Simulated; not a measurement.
# Layer-resolved density of states of Cl/Ru(0001)

The density of states of Cl/Ru(0001), projected onto the atoms of each layer (PBE, 6 × 6 k-points in the plane). Symbols along the top name the layers, the dashed line is the Fermi level. The brightest or darkest 1 % of values share one colour.

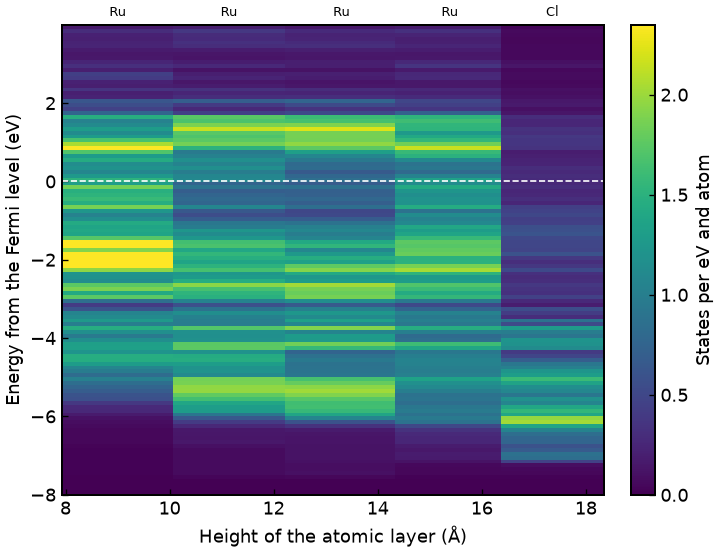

Within 1 eV of the Fermi level the Ru layer at 9.0 Å has the most states, 1.48 per eV and atom, and the Cl layer at 17.4 Å the fewest, 0.31. There is one Cl atom to 12.6 Å² of surface. Cl sits on the upper face alone, in fcc hollows; whether it would rather sit elsewhere isn't told here. The lower face is bare.

Values given without a source come from calculations.

Run time: 4.5 min on 4 threads of Arm Neoverse V1, shared host (relaxation of atoms and DOS, PBE, Ru8Cl, 18 atoms, k-mesh 6×6×1, cutoff 420 eV).
